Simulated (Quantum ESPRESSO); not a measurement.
# AlRu (Pm-3m): from the cell to the phonon bands

How does AlRu (Pm-3m) vibrate, and is this structure a minimum?

Program: Quantum ESPRESSO 7.5. Level of theory: DFT PBE, scalar-relativistic, plane waves, GBRV ultrasoft pseudopotentials. Results are calculated unless marked as measured.

### Step 1. The structure

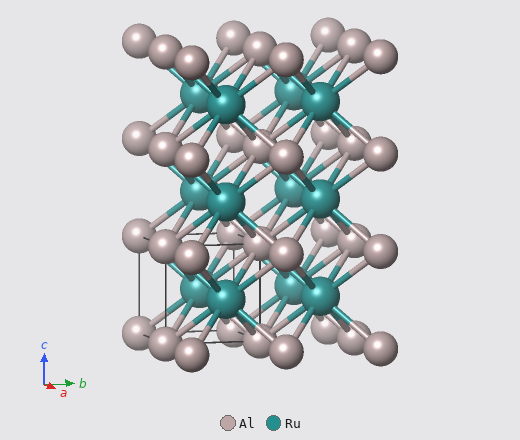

The cell as given, slightly off an axis (aluminium light grey, ruthenium teal). 2×2×3 cells are drawn. Some periodic images of atoms are drawn too.

### Step 2. A probe with smearing

A cheap run with smearing and empty bands tells whether the crystal has a gap, which decides between fixed occupations and smearing later on.

The input, probe.in:

```
&CONTROL
  calculation = 'scf'
  prefix      = 'x'
  outdir      = './tmp'
  pseudo_dir  = './pseudo'
  tprnfor     = .true.
  tstress     = .true.
  verbosity   = 'high'
/
&SYSTEM
  ibrav       = 0
  nat         = 2
  ntyp        = 2
  ecutwfc     = 40.0
  ecutrho     = 240.0
  occupations = 'smearing'
  smearing    = 'gaussian'
  degauss     = 0.01
/
&ELECTRONS
  conv_thr         = 1.0d-07
  mixing_beta      = 0.7
  electron_maxstep = 100
/
ATOMIC_SPECIES
 Al     26.9815  Al.upf
 Ru    101.0700  Ru.upf
CELL_PARAMETERS angstrom
     2.991600000    0.000000000    0.000000000
     0.000000000    2.991600000    0.000000000
     0.000000000    0.000000000    2.991600000
ATOMIC_POSITIONS crystal
 Al     0.000000000   0.000000000   0.000000000
 Ru     0.500000000   0.500000000   0.500000000
K_POINTS automatic
 6 6 6 0 0 0
```

The run is started by

```console
OMP_NUM_THREADS=1 mpirun -n 4 pw.x -nk 4 -in probe.in > probe.out
```

Output:

```text
[banners, grids, parts of the stress and lines that vanish by symmetry left out]
Program PWSCF v.7.5
     Message from routine setup:
     using ibrav=0 with symmetry is DISCOURAGED, use correct ibrav instead
[...]
kinetic-energy cutoff     =      40.0000  Ry
     charge density cutoff     =     240.0000  Ry
     scf convergence threshold =      1.0E-07
[...]
Exchange-correlation= SLA  PW   PBE  PBE
                           (   1   4   3   4   0   0   0)
[...]
48 Sym. Ops., with inversion, found
[...]
(     0          1          0      )
                  (     0          0          1      )
[...]
(  0.0000000  1.0000000  0.0000000 )
                  (  0.0000000  0.0000000  1.0000000 )
[...]
(     0         -1          0      )
                  (     0          0          1      )
[...]
(  0.0000000 -1.0000000  0.0000000 )
[...]
(     0          0          1      )
                  (     1          0          0      )
[...]
( -1.0000000  0.0000000  0.0000000 )
                  (  0.0000000  1.0000000  0.0000000 )
[...]
number of k points=    20  Gaussian smearing, width (Ry)=  0.0100
[...]
End of self-consistent calculation
[...]
the Fermi energy is    16.0994 ev
!    total energy              =    -201.05926363 Ry
[...]
convergence has been achieved in   8 iterations
[...]
atom    1 type  1   force =     0.00000000    0.00000000    0.00000000
     atom    2 type  2   force =     0.00000000    0.00000000    0.00000000
[...]
Total force =     0.000000     Total SCF correction =     0.000000
[...]
total   stress  (Ry/bohr**3)                   (kbar)     P=       26.66
[...]
XML data file, charge density, pseudopotentials, collected wavefunctions

   JOB DONE.
```

Elapsed: 3.8 s, on 4 MPI ranks of Intel Xeon Platinum 8259CL at 2.50GHz (Skylake/Cascade Lake), shared host.

This step gave:

| Property | Result |
| --- | --- |
| volume per atom | 13.39 Å³ |
| pressure | 2.666 GPa |
| gap on the k-mesh | 0 eV |

No gap opens on this mesh, so smearing is kept; the start stands at 2.7 GPa.

### Step 3. Relaxing the cell and atoms

The relaxation runs at a cutoff a fifth above that of the response, since stress converges more slowly with the basis than frequencies do. Forces and stress are brought to rest with tight thresholds.

The input, relax.in:

```
&CONTROL
  calculation   = 'vc-relax'
  prefix        = 'x'
  outdir        = './tmp'
  pseudo_dir    = './pseudo'
  tprnfor       = .true.
  tstress       = .true.
  forc_conv_thr = 2.0d-05
  etot_conv_thr = 1.0d-07
  nstep         = 40
/
&SYSTEM
  ibrav       = 0
  nat         = 2
  ntyp        = 2
  ecutwfc     = 48
  ecutrho     = 288.0
  occupations = 'smearing'
  smearing    = 'mv'
  degauss     = 0.02
/
&ELECTRONS
  conv_thr         = 1.0d-11
  mixing_beta      = 0.7
  electron_maxstep = 100
/
&IONS
/
&CELL
  press_conv_thr = 0.2
/
ATOMIC_SPECIES
 Al     26.9815  Al.upf
 Ru    101.0700  Ru.upf
CELL_PARAMETERS angstrom
     2.991600000    0.000000000    0.000000000
     0.000000000    2.991600000    0.000000000
     0.000000000    0.000000000    2.991600000
ATOMIC_POSITIONS crystal
 Al     0.000000000   0.000000000   0.000000000
 Ru     0.500000000   0.500000000   0.500000000
K_POINTS automatic
 12 12 12 0 0 0
```

The run is started by

```console
OMP_NUM_THREADS=1 mpirun -n 4 pw.x -nk 4 -in relax.in > relax.out
```

Output:

```text
[banners, grids, parts of the stress and lines that vanish by symmetry left out]
[banner, memory and clock lines left out]
Program PWSCF v.7.5

[...]
kinetic-energy cutoff     =      48.0000  Ry
     charge density cutoff     =     288.0000  Ry
     scf convergence threshold =      1.0E-11
[...]
energy convergence thresh.=      1.0E-07
     force convergence thresh. =      2.0E-05
     press convergence thresh. =      2.0E-01
     Exchange-correlation= SLA  PW   PBE  PBE
                           (   1   4   3   4   0   0   0)
[...]
48 Sym. Ops., with inversion, found
[...]
number of k points=    84  Marzari-Vanderbilt smearing, width (Ry)=  0.0200
[...]
End of self-consistent calculation
[...]
the Fermi energy is    16.1799 ev
!    total energy              =    -201.05891612 Ry
[...]
convergence has been achieved in  12 iterations
[...]
atom    1 type  1   force =     0.00000000    0.00000000    0.00000000
     atom    2 type  2   force =     0.00000000    0.00000000    0.00000000
     Total force =     0.000000     Total SCF correction =     0.000000
[...]
total   stress  (Ry/bohr**3)                   (kbar)     P=       22.88
[...]
number of bfgs steps    =   0
[...]
CELL_PARAMETERS (angstrom)
[...]
ATOMIC_POSITIONS (crystal)
Al               0.0000000000        0.0000000000        0.0000000000
Ru               0.5000000000        0.5000000000        0.5000000000
[...]
New effective cutoffs (rho, wfc):  285.59   47.62
[...]
End of self-consistent calculation
[...]
the Fermi energy is    15.9533 ev
!    total energy              =    -201.05906818 Ry
[...]
convergence has been achieved in   7 iterations
[...]
atom    1 type  1   force =     0.00000000    0.00000000    0.00000000
     atom    2 type  2   force =     0.00000000    0.00000000    0.00000000
     Total force =     0.000000     Total SCF correction =     0.000000
[...]
total   stress  (Ry/bohr**3)                   (kbar)     P=       -1.50
[...]
number of bfgs steps    =   1
[...]
CELL_PARAMETERS (angstrom)
[...]
ATOMIC_POSITIONS (crystal)
Al               0.0000000000        0.0000000000        0.0000000000
Ru               0.5000000000        0.5000000000        0.5000000000
[...]
New effective cutoffs (rho, wfc):  285.73   47.65
[...]
End of self-consistent calculation
[...]
the Fermi energy is    15.9672 ev
!    total energy              =    -201.05906885 Ry
[...]
convergence has been achieved in   7 iterations
[...]
atom    1 type  1   force =     0.00000000    0.00000000    0.00000000
     atom    2 type  2   force =     0.00000000    0.00000000    0.00000000
     Total force =     0.000000     Total SCF correction =     0.000000
[...]
total   stress  (Ry/bohr**3)                   (kbar)     P=       -0.02
[...]
number of bfgs steps    =   2
[...]
small trust_radius: resetting bfgs history
[...]
CELL_PARAMETERS (angstrom)
[...]
ATOMIC_POSITIONS (crystal)
Al               0.0000000000        0.0000000000        0.0000000000
Ru               0.5000000000        0.5000000000        0.5000000000
[...]
New effective cutoffs (rho, wfc):  285.73   47.65
[...]
End of self-consistent calculation
[...]
the Fermi energy is    15.9674 ev
!    total energy              =    -201.05906885 Ry
[...]
convergence has been achieved in   3 iterations
[...]
atom    1 type  1   force =     0.00000000    0.00000000    0.00000000
     atom    2 type  2   force =     0.00000000    0.00000000    0.00000000
     Total force =     0.000000     Total SCF correction =     0.000000
[...]
total   stress  (Ry/bohr**3)                   (kbar)     P=        0.00
[...]
bfgs converged in   4 scf cycles and   3 bfgs steps
[...]
End of BFGS Geometry Optimization
     Final enthalpy           =    -201.0590688484 Ry
     File ./tmp/x.bfgs deleted, as requested
[...]
CELL_PARAMETERS (angstrom)
[...]
ATOMIC_POSITIONS (crystal)
Al               0.0000000000        0.0000000000        0.0000000000
Ru               0.5000000000        0.5000000000        0.5000000000
[...]
Final scf calculation at the relaxed structure.
[...]
kinetic-energy cutoff     =      48.0000  Ry
     charge density cutoff     =     288.0000  Ry
     scf convergence threshold =      1.0E-13
[...]
press convergence thresh. =      2.0E-01
     Exchange-correlation= SLA  PW   PBE  PBE
                           (   1   4   3   4   0   0   0)
[...]
48 Sym. Ops., with inversion, found
[...]
number of k points=    84  Marzari-Vanderbilt smearing, width (Ry)=  0.0200
[...]
End of self-consistent calculation
[...]
the Fermi energy is    15.9674 ev
!    total energy              =    -201.05907256 Ry
[...]
convergence has been achieved in  13 iterations
[...]
atom    1 type  1   force =     0.00000000    0.00000000    0.00000000
     atom    2 type  2   force =     0.00000000    0.00000000    0.00000000
     Total force =     0.000000     Total SCF correction =     0.000000
[...]
total   stress  (Ry/bohr**3)                   (kbar)     P=        0.02
[...]
XML data file, charge density, pseudopotentials, collected wavefunctions
```

Elapsed: 19 s, on 4 MPI ranks; 77 s of CPU time.

The steps of the relaxation:

```
step  energy less that of the first step (eV)  largest force (eV/Å)  pressure (GPa)  volume (Å³)
   1                                   0.0000                0.0000            2.29        26.77
   2                                  -0.0021                0.0000           -0.15        27.09
   3                                  -0.0021                0.0000            0.00        27.07
   4                                  -0.0021                0.0000            0.00        27.07
   5                                  -0.0021                0.0000            0.00        27.07
```

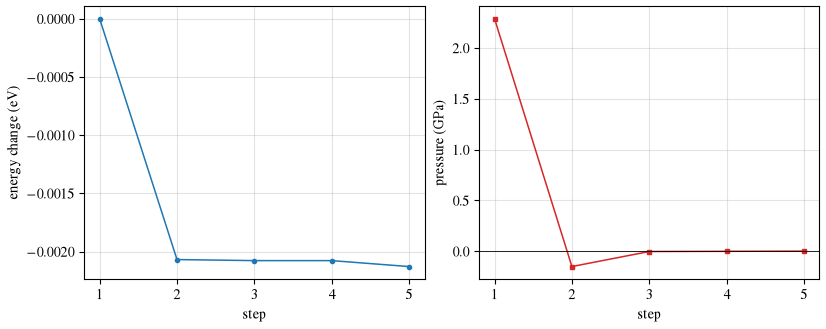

Energy and pressure along the relaxation.

```
conventional cell, symmetrised  before  after  change
                         a (Å)   2.992  3.003  +0.4 %
                         b (Å)   2.992  3.003  +0.4 %
                         c (Å)   2.992  3.003  +0.4 %
              volume (Å³/atom)   13.39  13.53  +1.1 %
```

Final coordinates:

```
Al Ru
1.0
     3.00250    0.00000    0.00000
     0.00000    3.00250    0.00000
     0.00000    0.00000    3.00250
Al Ru
1 1
Direct
  0.00000 0.00000 0.00000
  0.50000 0.50000 0.50000
```

The last row of the table of steps is pw.x's closing run on a basis chosen anew for the final cell, so its energy can jump.

This step gave:

```yaml
volume_per_atom: 13.53 Å³
pressure: 0.002 GPa
```

The volume changes by +1.1 % from the cell with which this run began.

### Step 4. Self-consistent run for the response

The response is built on this ground state, so it is converged far tighter than an energy would need. Smearing stays on, as the first look found no gap above 0.3 eV.

The input, scf.in:

```
&CONTROL
  calculation = 'scf'
  prefix      = 'x'
  outdir      = './tmp'
  pseudo_dir  = './pseudo'
  tprnfor     = .true.
  tstress     = .true.
/
&SYSTEM
  ibrav       = 0
  nat         = 2
  ntyp        = 2
  ecutwfc     = 40.0
  ecutrho     = 240.0
  occupations = 'smearing'
  smearing    = 'mv'
  degauss     = 0.02
/
&ELECTRONS
  conv_thr         = 1.0d-12
  mixing_beta      = 0.7
  electron_maxstep = 100
/
ATOMIC_SPECIES
 Al     26.9815  Al.upf
 Ru    101.0700  Ru.upf
CELL_PARAMETERS angstrom
     3.002501507    0.000000000    0.000000000
     0.000000000    3.002501507    0.000000000
     0.000000000    0.000000000    3.002501507
ATOMIC_POSITIONS crystal
 Al     0.000000000   0.000000000   0.000000000
 Ru     0.500000000   0.500000000   0.500000000
K_POINTS automatic
 12 12 12 0 0 0
```

The run is started by

```console
OMP_NUM_THREADS=1 mpirun -n 4 pw.x -nk 4 -in scf.in > scf.out
```

Output:

```text
[banners, grids, parts of the stress and lines that vanish by symmetry left out]
[banner, memory and clock lines left out]
Program PWSCF v.7.5

[...]
kinetic-energy cutoff     =      40.0000  Ry
     charge density cutoff     =     240.0000  Ry
     scf convergence threshold =      1.0E-12
[...]
Exchange-correlation= SLA  PW   PBE  PBE
                           (   1   4   3   4   0   0   0)
[...]
48 Sym. Ops., with inversion, found
[...]
number of k points=    84  Marzari-Vanderbilt smearing, width (Ry)=  0.0200
[...]
End of self-consistent calculation
[...]
the Fermi energy is    15.9676 ev
!    total energy              =    -201.05894999 Ry
[...]
convergence has been achieved in  15 iterations
[...]
atom    1 type  1   force =     0.00000000    0.00000000    0.00000000
     atom    2 type  2   force =     0.00000000    0.00000000    0.00000000
     Total force =     0.000000     Total SCF correction =     0.000000
[...]
total   stress  (Ry/bohr**3)                   (kbar)     P=        0.17
[...]
XML data file, charge density, pseudopotentials, collected wavefunctions
```

Run time: 7.5 s. Hardware: 4 MPI ranks.

Read from the output:

```yaml
pressure: 0.017 GPa
```

The cell stands at 0.017 GPa, close enough for phonons.

### Step 5. Levels on a dense mesh

The coupling is a sum over pairs of states at the Fermi level and needs a much denser mesh than the density does.

scf_fit.in, as its differences from scf.in of step 4:

```diff
@@ -17,5 +17,6 @@
   degauss     = 0.02
+  la2F        = .true.
 /
 &ELECTRONS
-  conv_thr         = 1.0d-12
+  conv_thr         = 1.0d-10
   mixing_beta      = 0.7
@@ -34,2 +35,2 @@
 K_POINTS automatic
- 12 12 12 0 0 0
+ 24 24 24 0 0 0
```

The run is started by

```console
OMP_NUM_THREADS=1 mpirun -n 4 pw.x -nk 4 -in scf_fit.in > scf_fit.out
```

Output:

```text
[banners, grids, parts of the stress and lines that vanish by symmetry left out]
[banner, memory and clock lines left out]
Program PWSCF v.7.5

[...]
kinetic-energy cutoff     =      40.0000  Ry
     charge density cutoff     =     240.0000  Ry
     scf convergence threshold =      1.0E-10
[...]
Exchange-correlation= SLA  PW   PBE  PBE
                           (   1   4   3   4   0   0   0)
[...]
48 Sym. Ops., with inversion, found
[...]
number of k points=   455  Marzari-Vanderbilt smearing, width (Ry)=  0.0200
[...]
End of self-consistent calculation
[...]
the Fermi energy is    15.9973 ev
!    total energy              =    -201.05870725 Ry
[...]
convergence has been achieved in  10 iterations
[...]
atom    1 type  1   force =     0.00000000    0.00000000    0.00000000
     atom    2 type  2   force =     0.00000000    0.00000000    0.00000000
     Total force =     0.000000     Total SCF correction =     0.000000
[...]
total   stress  (Ry/bohr**3)                   (kbar)     P=        1.33
[...]
XML data file, charge density, pseudopotentials, collected wavefunctions
```

Elapsed: 21 s, on 4 MPI ranks; 84 s of CPU time.

Read from the output:

| Item | Value |
| --- | --- |
| pressure | 0.133 GPa |

### Step 6. Self-consistent run for the response

The run on the dense mesh left its levels for the electron-phonon sums; ph.x needs the ground state on the coarse mesh, so pw.x runs once more in the same folder.

scf.in is that of step 4.

The run is started by

```console
OMP_NUM_THREADS=1 mpirun -n 4 pw.x -nk 4 -in scf.in > scf.out
```

Output:

```text
[banners, grids, parts of the stress and lines that vanish by symmetry left out]
[banner, memory and clock lines left out]
Program PWSCF v.7.5

[...]
kinetic-energy cutoff     =      40.0000  Ry
     charge density cutoff     =     240.0000  Ry
     scf convergence threshold =      1.0E-12
[...]
Exchange-correlation= SLA  PW   PBE  PBE
                           (   1   4   3   4   0   0   0)
[...]
48 Sym. Ops., with inversion, found
[...]
number of k points=    84  Marzari-Vanderbilt smearing, width (Ry)=  0.0200
[...]
End of self-consistent calculation
[...]
the Fermi energy is    15.9676 ev
!    total energy              =    -201.05894999 Ry
[...]
convergence has been achieved in  15 iterations
[...]
atom    1 type  1   force =     0.00000000    0.00000000    0.00000000
     atom    2 type  2   force =     0.00000000    0.00000000    0.00000000
     Total force =     0.000000     Total SCF correction =     0.000000
[...]
total   stress  (Ry/bohr**3)                   (kbar)     P=        0.17
[...]
XML data file, charge density, pseudopotentials, collected wavefunctions
```

The job ended after 7.8 s (4 MPI ranks; 30 s of CPU time).

Read from the output:

* pressure: 0.017 GPa

(Part 1 of 4 ends here.)

[Host names and launcher messages were left out of these logs when they were recorded.]

[Logs are printed without paths, hosts, clocks, repeated set-up lines and the standing remarks that a program may print on its own settings, such as how far it seeks lower states.]

[Hosts, paths, dates, database ids (printed as entryN), source tags and the programs' standing remarks are cut or masked in the printed files.]
